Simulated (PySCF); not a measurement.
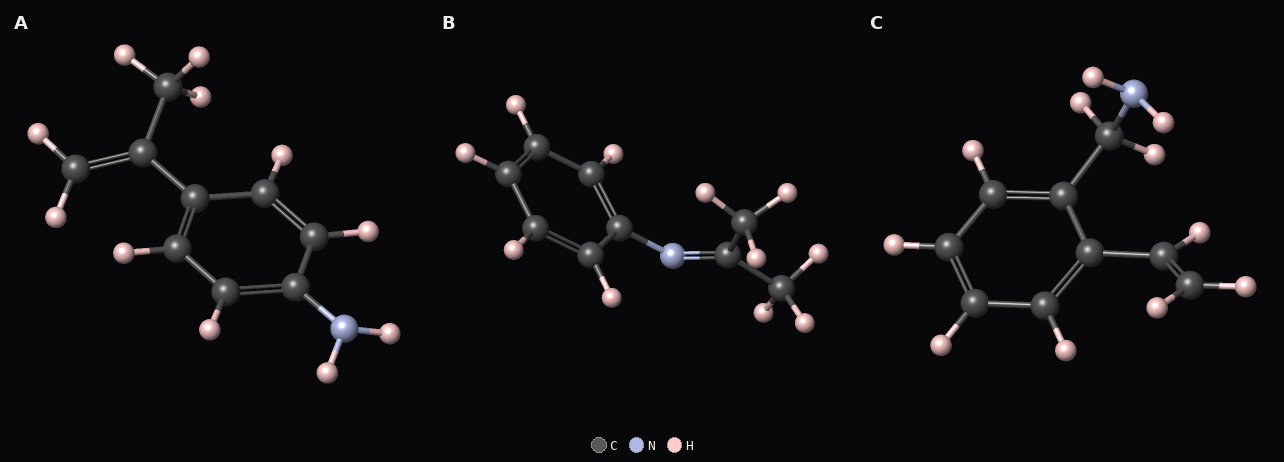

The picture comes from a calculation with PySCF.

Match each picture to its SMILES.
(1) CC(C)=Nc1ccccc1
(2) C=C(C)c1ccc(N)cc1
(3) C=Cc1ccccc1CN

Answer. A is (2), B is (1), C is (3).

Cost: 3 timed runs behind this (inputs of 21 atoms) needed 2.8 to 4.4 min of wall time each, on one thread (processor not recorded).
